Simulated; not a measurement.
```
Sr Ca F
1.0
     5.94794    0.00000    0.00000
     0.00000    5.94794    0.00000
     0.00000    0.00000    5.16084
Sr Ca F
2 2 8
Direct
  0.50000 0.00000 0.25000
  0.00000 0.50000 0.75000
  0.00000 0.00000 0.00000
  0.50000 0.50000 0.50000
  0.22520 0.27946 0.09891
  0.72520 0.77946 0.59891
  0.77946 0.27480 0.40109
  0.27946 0.77480 0.90109
  0.27480 0.22054 0.59891
  0.77480 0.72054 0.09891
  0.22054 0.72520 0.40109
  0.72054 0.22520 0.90109
```

Space group I-4; a cell that goes back to a database of computed crystals (as listed there, or changed since), not necessarily the ambient phase; started from the BPO4-82 prototype, which need not be the ambient phase.

These are results of DFT, r2SCAN+rVV10, plane waves, PAW, not measurements.

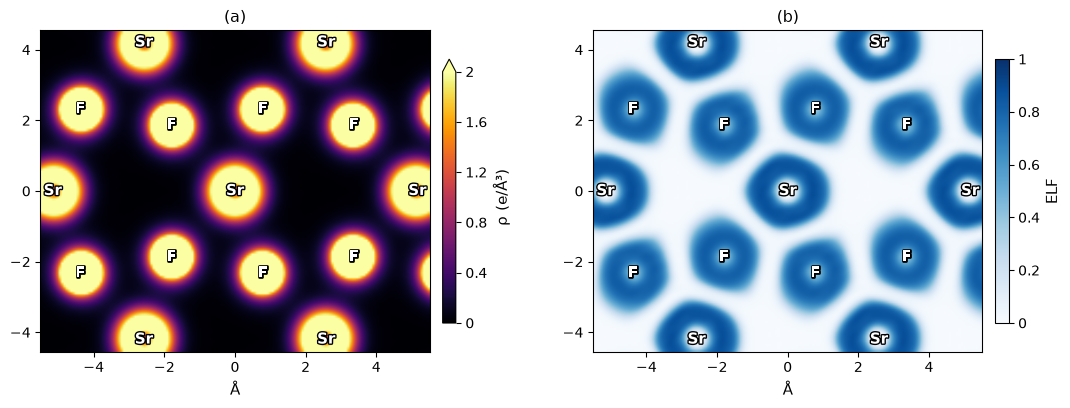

SrCaF4. (a) valence charge density (pseudo); (b) electron localisation function on the (11̄0) plane of the conventional cell.

The density is the valence pseudo-density of a PAW calculation; it isn't the true density close to the nuclei.

What do the fields say about this system?

Answer. Atoms in the plane: Sr and F.
Sr–F (2.46 Å): the density is about 0.25 e/Å³ at the midpoint; the ELF is about 0.05 at the midpoint (an ionic contact with no shared pair).
Sr–F (2.60 Å): ρ is about 0.18 e/Å³ halfway; the ELF is about 0.05 at the midpoint: an ionic contact with no shared pair.
Between the atoms the lowest density in this plane is 0.009 e/Å³.
The features right at Sr lie inside the PAW spheres, where the map follows smoothed inner orbitals and isn't to be read closely.

The r2SCAN+rVV10 relaxation behind this (6 atoms in its input) took 2.2 min on 2 threads of Arm Neoverse V1, with a peak memory of 0.79 GiB. Launch command: `dft run input.yaml --threads 2 --pin off --max-ram 2211MiB --backend cpu --events-out ev --progress --plain --runs-dir out`. The host was shared, and the program was a development build.
